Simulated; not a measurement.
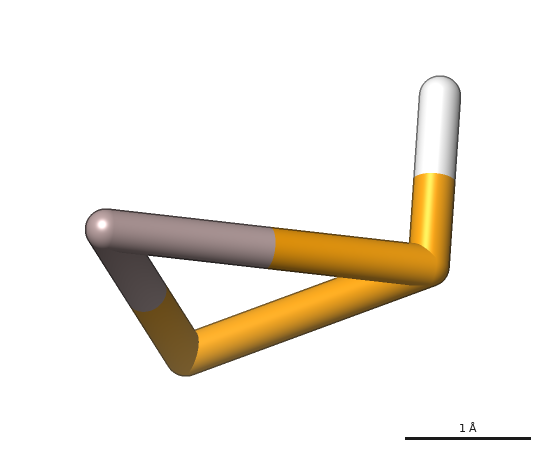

A stick model of a molecule. Every bond is drawn as one stick, whatever its order. Colours: aluminium light grey, selenium orange, hydrogen white.

Computed geometry: PBE0-D4/def2-TZVP optimisation. No frequency run is at hand to confirm it as a minimum.

Describe the molecule.

It has 4 atoms: 1 aluminium, 1 hydrogen and 2 selenium (AlHSe2). The point group is C1. Coordination, clear cases only: 1 Se trigonal pyramidal.

The parts below concern this one geometry. Atoms keep their numbers from picture to picture.

### Shape

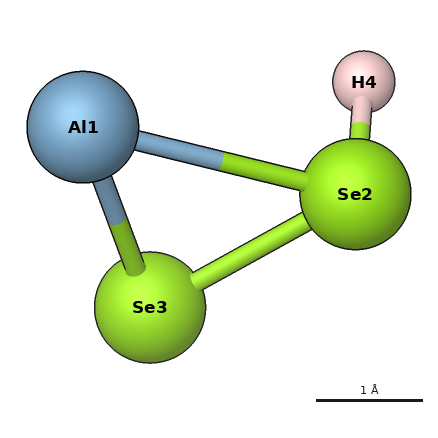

Atoms carry their numbers in the input. No frequency run is at hand to confirm it as a minimum.

List the bonds and their lengths.

| bond | length (Å) |
| --- | --- |
| Al1–Se2 | 2.797 |
| Al1–Se3 | 2.450 |
| Se2–Se3 | 2.345 |
| Se2–H4 | 1.476 |

### Charges

The questions are on Mulliken charges. No frequency run is at hand to confirm it as a minimum. Properties computed with RKS PBE0-D4/def2-TZVP.

Which atom carries the highest charge (most positive or least negative)?

Al1 (0.19 e).

And the lowest?

Se3 (−0.23 e).

List the Mulliken charges.

```
atom  value (e)
 Al1       0.19
 Se2      −0.10
 Se3      −0.23
  H4       0.14
```

### Dipole moment

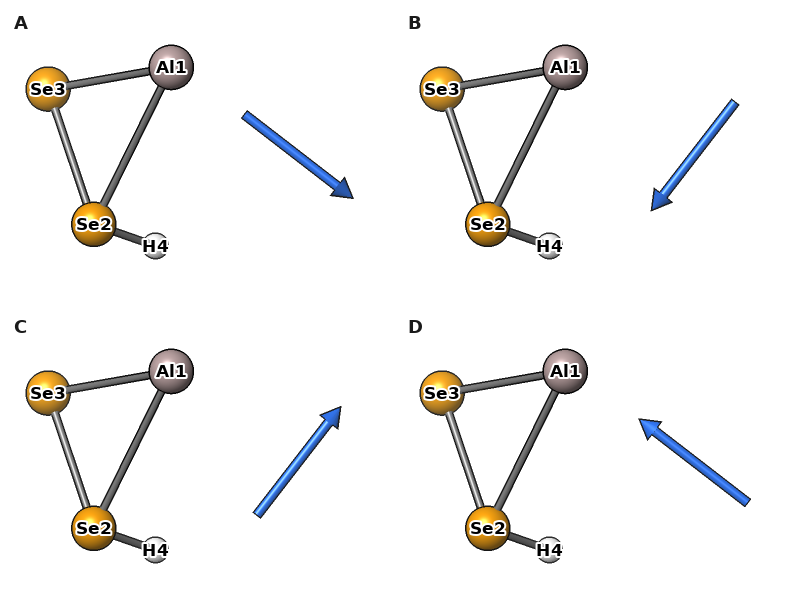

The same molecule four times, each with an arrow. No frequency run is at hand to confirm it as a minimum. Level of theory: RKS PBE0-D4/def2-TZVP.

Which arrow points along the dipole moment, from the negative to the positive end?

A. The dipole moment is 1.18 D; it points from the side of Se3 to the side of H4 (the outermost atoms at the two ends).

### Electronic properties

No frequency run is at hand to confirm it as a minimum. Properties computed with RKS PBE0-D4/def2-TZVPP.

Give the HOMO energy (Kohn–Sham orbital) at this level.

−6.27 eV.

Estimate the HOMO–LUMO gap.

4.44 eV.

Mulliken values depend strongly on the basis set and can even reverse the polarity of a bond.

Wall times with 4 atoms in the input: PBE0-D4/def2-TZVPP, 2.3 s; PBE0-D4/def2-TZVP, 22 s. They ran on 2 threads of Intel Xeon Platinum 8488C. Launch command: `dft run in.yaml --threads 2 --pin off --events-out ev --progress --plain --max-ram 4352MiB`. The times give a sense of scale, and aren't a controlled comparison. The hosts were shared, so the times are rough. The program was a development build.
